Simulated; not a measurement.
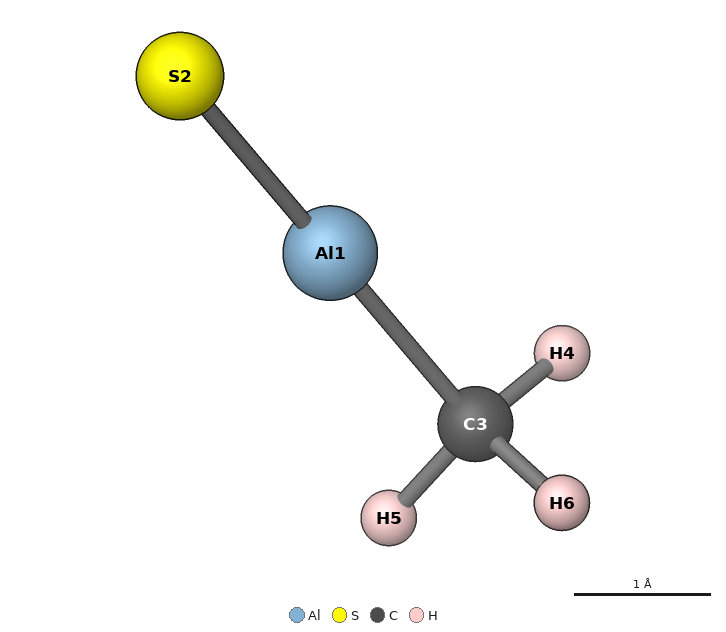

The view is orthographic, and the bar gives the scale. The computed structure is the end point of a PBE0-D4/def2-TZVP optimisation.

Give an XYZ file in the frame of the picture: x to the right, y up, z towards the viewer, origin at the mean of the atomic positions.

```xyz
6
CH3AlS
Al  -0.64   0.75   0.59
S   -1.74   2.05   1.63
C    0.44  -0.51  -0.41
H    1.07   0.01  -1.12
H   -0.20  -1.21  -0.96
H    1.07  -1.09   0.26
```

Run time: the PBE0-D4/def2-TZVP relaxation behind this (6 atoms in its input) took 7 s of wall time on 4 threads of Arm Neoverse V1. The host was shared, and the program was a development build.
